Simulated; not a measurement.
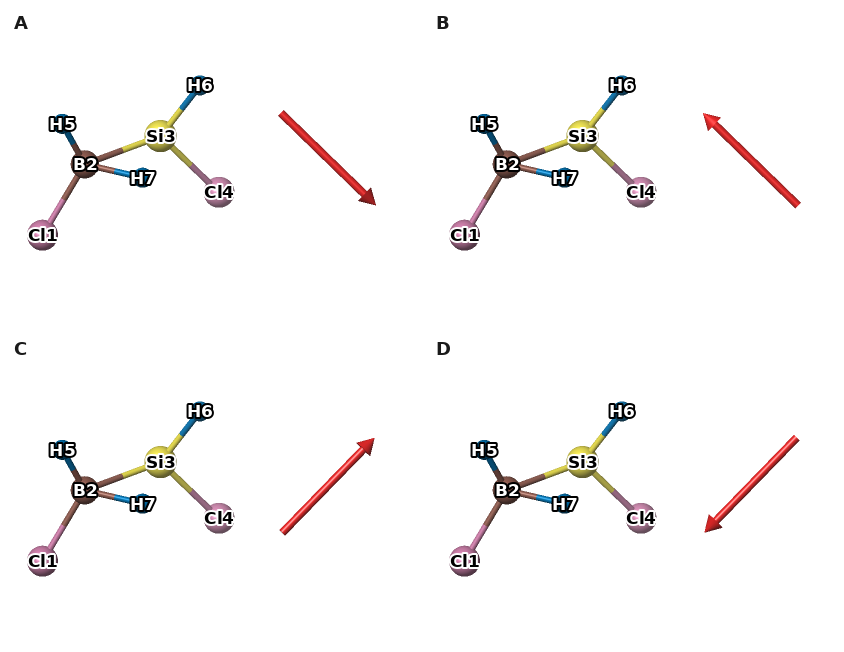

The same molecule four times, each with an arrow. The geometry was computed by an optimisation with PBE0-D4/def2-TZVP. No frequency run is at hand to confirm it as a minimum. Level of theory: RKS PBE0-D4/def2-TZVP.

Which arrow points along the dipole moment, from the negative to the positive end?

Answer. C. The dipole moment is 2.47 D; it points from the side of Cl1 to the side of H6 (the outermost atoms at the two ends).

The PBE0-D4/def2-TZVP run behind this (7 atoms in its input) needed 11 s of wall time on 2 threads of AMD EPYC 9R45. The host was shared, and the program was a development build.
